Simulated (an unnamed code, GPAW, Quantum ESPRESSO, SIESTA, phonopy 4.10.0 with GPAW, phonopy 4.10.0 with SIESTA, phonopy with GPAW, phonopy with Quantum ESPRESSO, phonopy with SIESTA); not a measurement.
# LaSbTe3 (Pm-3m): zone-centre modes from displaced atoms, part 3 of 3

Aim: the zone-centre modes of LaSbTe3 (Pm-3m) from the forces on displaced atoms, in more than one program.

Quantum ESPRESSO 7.5; DFT LDA, scalar-relativistic, plane waves, JTH PAW pseudopotentials (first level; the others are named where they enter).

So far, highest optical zone-centre mode (no LO-TO term) (cm⁻¹): step 5 (force constants by phonopy, Quantum ESPRESSO LDA (own cell)) 140; step 8 (from forces to phonons, GPAW LDA (own cell)) 139; step 12 (from forces to phonons, SIESTA PBEsol TZP (own cell)) 188.

The structure was built from a prototype and need not be the compound's stable phase.

### Step 13. The two compared: Quantum ESPRESSO LDA JTH PAW 40 (own cell) and SIESTA PBEsol TZP (own cell)

Worked out from the results:

```
root-mean-square difference : 24.71 cm⁻¹
largest difference          : 47.82 cm⁻¹
```

Optical modes, paired by symmetry label. Frequencies side by side, by row:

| q (reciprocal lattice) | mode | Quantum ESPRESSO LDA JTH PAW 40 (own cell) (cm⁻¹) | SIESTA PBEsol TZP (own cell) (cm⁻¹) |
| --- | --- | --- | --- |
| 0 0 0 | 1 | -96.94 | -102.7 |
| 0 0 0 | 2 | -96.94 | -102.7 |
| 0 0 0 | 3 | -96.94 | -102.7 |
| 0 0 0 | 4 | -70.42 | -80.61 |
| 0 0 0 | 5 | -70.42 | -80.61 |
| 0 0 0 | 6 | -70.42 | -80.61 |
| 0 0 0 | 7 | -51.82 | -47.48 |
| 0 0 0 | 8 | -51.82 | -47.48 |
| 0 0 0 | 9 | -51.82 | -47.48 |
| 0 0 0 | 13 | 140.4 | 188.2 |
| 0 0 0 | 14 | 140.4 | 188.2 |
| 0 0 0 | 15 | 140.4 | 188.2 |

The largest difference on the solved modes is 47.8 cm⁻¹, 34 % of the first level's highest frequency, on a mode that goes from 140 to 188 cm⁻¹.

### Step 14. Forces on displaced atoms, GPAW LDA dzp

Atomic orbitals (dzp) on a grid make a smaller and less complete basis than plane waves.

This step: DFT LDA, scalar-relativistic, numerical atomic orbitals (dzp), GPAW PAW setups (GPAW 26.7.0).

Input file forces.py:

```python
import os
import numpy as np
from ase.io import read, write
from gpaw import GPAW, FermiDirac
from glob import glob
from ase.parallel import parprint, world

def calculator(label):
    return GPAW(mode='lcao', basis='dzp', h=0.14, xc='LDA', kpts={'size': (6, 6, 6), 'gamma': True},
                occupations=FermiDirac(0.1), convergence={'density': 1e-7}, maxiter=200, txt=label + '.txt')

forces = []
for name in sorted(glob('POSCAR-*')):
    atoms = read(name, format='vasp')
    atoms.calc = calculator(name.replace('POSCAR', 'disp'))
    forces.append(atoms.get_forces())
    parprint(name, 'energy', round(atoms.get_potential_energy(), 6), 'eV  largest force', round(float(abs(forces[-1]).max()), 5), 'eV/A', flush=True)
if world.rank == 0:
    np.save('forces.npy', np.array(forces))
```

Input file POSCAR:

```
La Sb Te
 1.0000000000000000
     5.5720311999999970    0.0000000000000000    0.0000000000000000
     0.0000000000000000    5.5720311999999970    0.0000000000000000
     0.0000000000000000    0.0000000000000000    5.5720311999999970
 La  Sb  Te 
   1   1   3
Direct
  0.0000000000000000  0.0000000000000000  0.0000000000000000
  0.5000000000000000  0.5000000000000000  0.5000000000000000
  0.5000000000000000  0.5000000000000000  0.0000000000000000
  0.5000000000000000  0.0000000000000000  0.5000000000000000
  0.0000000000000000  0.5000000000000000  0.5000000000000000
```

Input file displace.py:

```python
import phonopy
from phonopy.interface.calculator import read_crystal_structure, write_supercells_with_displacements

cell, info = read_crystal_structure('POSCAR', interface_mode='vasp')
ph = phonopy.Phonopy(cell, supercell_matrix=[1, 1, 1], primitive_matrix='P')
ph.generate_displacements(distance=0.03)
write_supercells_with_displacements('vasp', ph.supercell, ph.supercells_with_displacements)
ph.save('phonopy_disp.yaml')
print(len(ph.supercells_with_displacements), 'displaced supercells of', len(ph.supercell), 'atoms')
```

Launch:

```bash
> python displace.py
> mpirun -n 4 gpaw python forces.py
```

Log:

```text
POSCAR-001 energy -21.061296 eV  largest force 0.06335 eV/A
POSCAR-002 energy -21.060437 eV  largest force 0.12968 eV/A
POSCAR-003 energy -21.059118 eV  largest force 0.17373 eV/A
```

Numbers from this step:

* net force left over, by displaced cell: 0.00183, 1.20e-4, 0.00282 eV/Å

The largest force components lie between 0.063 and 0.17 eV/Å.

### Step 15. From forces to phonons, GPAW LDA dzp

Input file phonons.py:

```python
import numpy as np
import phonopy

ph = phonopy.load('phonopy_disp.yaml', produce_fc=False, is_nac=False)
f = np.load('forces.npy')
ph.forces = f - f.mean(axis=1, keepdims=True)
ph.produce_force_constants()
ph.symmetrize_force_constants()
ph.run_qpoints([[0, 0, 0]])
print('THz', np.round(ph.qpoints.frequencies[0], 3))
ph.set_irreps([0, 0, 0], degeneracy_tolerance=0.05)
ph.show_irreps()
```

Launch:

```bash
> python phonons.py
```

Log:

```text
THz [-2.876 -2.876 -2.876 -2.031 -2.031 -2.031 -1.448 -1.448 -1.448 -0.
  0.     0.     4.635  4.635  4.635]

-------------------------------
  Irreducible representations
-------------------------------
q-point: [0. 0. 0.]
Point group: m-3m
Point group at q-point: m-3m

Original rotation matrices:

     1         2         3         4         5         6
 --------  --------  --------  --------  --------  --------
  1  0  0  -1  0  0   0 -1  0   0  1  0  -1  0  0   1  0  0
  0  1  0   0 -1  0   1  0  0  -1  0  0   0 -1  0   0  1  0
  0  0  1   0  0 -1   0  0  1   0  0 -1   0  0  1   0  0 -1

     7         8         9        10        11        12
 --------  --------  --------  --------  --------  --------
[...]
13        14        15        16        17        18
 --------  --------  --------  --------  --------  --------
[...]
37        38        39        40        41        42
[...]
43        44        45        46        47        48
[...]
Transformation matrix:

 1.000  0.000  0.000
 0.000  1.000  0.000
[...]
C2        sgd       C3        S6        C4        S4
[...]
C3        S6        C2        sgd       C3        S6
[...]
C4        S4        C3        S6        C4        S4
[...]
C3        S6        C2        sgd       C3        S6
 --------  --------  --------  --------  --------  --------
[...]
C2        sgd       C3        S6        C4        S4
 --------  --------  --------  --------  --------  --------
[...]
0  0 -1   0  0  1   0  0 -1   0  0  1   0  0 -1   0  0  1
  0 -1  0   0  1  0  -1  0  0   1  0  0   0  1  0   0 -1  0

Character table:

  1 (  -2.876): T1u
    ( 3,   0.0) ( 3, 180.0) ( 1,   0.0) ( 1, 180.0) ( 1, 180.0) ( 1,   0.0)
    ( 1,   0.0) ( 1, 180.0) ( 1, 180.0) ( 1,   0.0) ( 1, 180.0) ( 1,   0.0)
    ( 1, 180.0) ( 1,   0.0) ( 1, 180.0) ( 1,   0.0) ( 0,   0.0) ( 0,   0.0)
[...]
4 (  -2.031): T2u
[...]
7 (  -1.448): T1u
[...]
10 (  -0.000): T1u
[...]
13 (   4.635): T1u
[...]
( 0,   0.0) ( 0,   0.0) ( 1, 180.0) ( 1,   0.0) ( 0,   0.0) ( 0,   0.0)
    ( 1, 180.0) ( 1,   0.0) ( 0,   0.0) ( 0,   0.0) ( 1,   0.0) ( 1, 180.0)
```

Numbers from this step:

| Property | Result |
| --- | --- |
| highest optical zone-centre mode (no LO-TO term) | 154.6 cm⁻¹ |
| lowest optical zone-centre mode | -95.93 cm⁻¹ |

No LO-TO term; unit eigenvectors of the mass-weighted matrix. The modes at Γ (shares of kinetic energy by element, %) (negative means imaginary):

| mode | frequency (cm⁻¹) | symmetry | La % | Sb % | Te % |
| --- | --- | --- | --- | --- | --- |
| 1 | -95.9 | T1u | 33 | 16 | 50 |
| 2 | -95.9 | T1u | 33 | 16 | 51 |
| 3 | -95.9 | T1u | 33 | 16 | 50 |
| 4 | -67.8 | T2u | 0 | 0 | 100 |
| 5 | -67.8 | T2u | 0 | 0 | 100 |
| 6 | -67.8 | T2u | 0 | 0 | 100 |
| 7 | -48.3 | T1u | 45 | 46 | 9 |
| 8 | -48.3 | T1u | 45 | 46 | 9 |
| 9 | -48.3 | T1u | 45 | 46 | 9 |
| 10 | 0.0 | T1u | 22 | 19 | 59 |
| 11 | 0.0 | T1u | 22 | 19 | 59 |
| 12 | 0.0 | T1u | 22 | 19 | 59 |
| 13 | 154.6 | T1u | 0 | 19 | 81 |
| 14 | 154.6 | T1u | 0 | 19 | 81 |
| 15 | 154.6 | T1u | 0 | 19 | 81 |

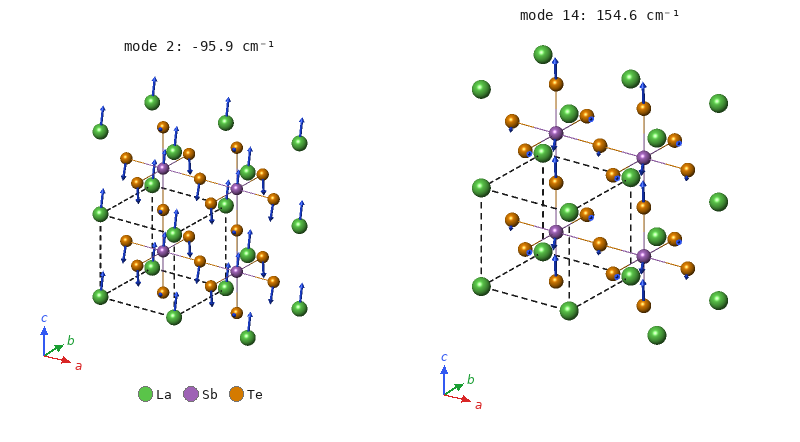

Displacement patterns of modes 2 and 14 at Γ; arrows are exaggerated. 2×1×2 cells are drawn. Some periodic images of atoms are drawn too.

The highest optical mode goes from 140 cm⁻¹ in the first level to 155 cm⁻¹ in the same cell.

### Step 16. The two compared: Quantum ESPRESSO LDA JTH PAW 40 (own cell) and GPAW LDA dzp

Worked out from the results:

* root-mean-square difference: 7.47 cm⁻¹
* largest difference: 14.23 cm⁻¹

Optical modes, paired by symmetry label. Frequencies side by side, by row:

```csv
q (reciprocal lattice),mode,Quantum ESPRESSO LDA JTH PAW 40 (own cell) (cm⁻¹),GPAW LDA dzp (cm⁻¹)
0 0 0,1,-96.94,-95.93
0 0 0,2,-96.94,-95.93
0 0 0,3,-96.94,-95.93
0 0 0,4,-70.42,-67.75
0 0 0,5,-70.42,-67.75
0 0 0,6,-70.42,-67.75
0 0 0,7,-51.82,-48.29
0 0 0,8,-51.82,-48.29
0 0 0,9,-51.82,-48.29
0 0 0,13,140.4,154.6
0 0 0,14,140.4,154.6
0 0 0,15,140.4,154.6
```

The largest difference on the solved modes is 14.2 cm⁻¹, 10 % of the first level's highest frequency, on a mode that goes from 140 to 155 cm⁻¹.

### Step 17. All levels side by side

Results are set side by side.

Optical modes at the zone centre, no LO-TO term. Levels:

```csv
level,volume (Å³/atom),highest (cm⁻¹),median (cm⁻¹),lowest optical (cm⁻¹),imaginary modes
Quantum ESPRESSO LDA JTH PAW 40 (own cell),34.6,140.4,-61.1,-96.9,9
GPAW LDA 600 (own cell),34.36,138.7,-60.4,-96.4,9
SIESTA PBEsol TZP (own cell),34.56,188.2,-64,-102.7,9
GPAW LDA dzp,34.6,154.6,-58,-95.9,9
```

The highest mode spans 138.7 to 188.2 cm⁻¹ over the rows.

### Step 18. Outcome

```json
{"space group after relaxation": "Pm-3m", "highest and lowest optical mode, Quantum ESPRESSO LDA JTH PAW 40 (own cell)": "140 and -97 cm⁻¹", "highest and lowest optical mode, GPAW LDA 600 (own cell)": "139 and -96 cm⁻¹", "highest and lowest optical mode, SIESTA PBEsol TZP (own cell)": "188 and -103 cm⁻¹", "highest and lowest optical mode, GPAW LDA dzp": "155 and -96 cm⁻¹", "highest optical zone-centre mode (no LO-TO term) (first level)": "140.4 cm⁻¹"}
```

What this shows: With Quantum ESPRESSO LDA the optical modes of LaSbTe3 at the zone centre run from 97i to 140 cm⁻¹, so the structure is a saddle point at this level. In the first level's cell, GPAW LDA dzp misses Quantum ESPRESSO LDA JTH PAW 40 by 5.3 % of its highest frequency (root mean square). Each in its own relaxed cell, GPAW LDA 600 misses Quantum ESPRESSO LDA JTH PAW 40 by 0.72 %, and SIESTA PBEsol TZP, the farthest, misses it by 18 % of its highest frequency (root mean square). Of the further levels GPAW LDA 600 (own cell) and GPAW LDA dzp stand closest, 5.8 % apart by the same measure. Imaginary modes count as negative numbers here; near zero a small change of the force constants moves a frequency far, so these shares overstate differences in soft modes and another measure could rank the levels otherwise. Where modes are paired by rank, a crossing of modes can hide larger changes than these shares show. Every level has imaginary modes at the zone centre, so this structure is a saddle point. These are harmonic frequencies at zero temperature: anharmonic shifts and linewidths and thermal expansion are left out. Spin-orbit coupling is left out, which can matter for the heavy elements here. In a metal the frequencies hang on the k mesh and the smearing, most of all near Kohn anomalies. The unnamed code's run uses PAW files made for PBE under another functional. The structure is a hypothetical one, built on a prototype. The electrons are smeared by 0.1 eV in the forces, which acts like an electron temperature; in a metal or semimetal, modes can move by several per cent with it and with the k mesh.

[Host names and launcher messages were left out of these logs when they were recorded.]

[Logs are printed without paths, hosts, clocks, repeated set-up lines and the standing remarks that a program may print on its own settings, such as how far it seeks lower states.]

[Hosts, paths, dates, database ids (printed as entryN), source tags and the programs' standing remarks are cut or masked in the printed files.]
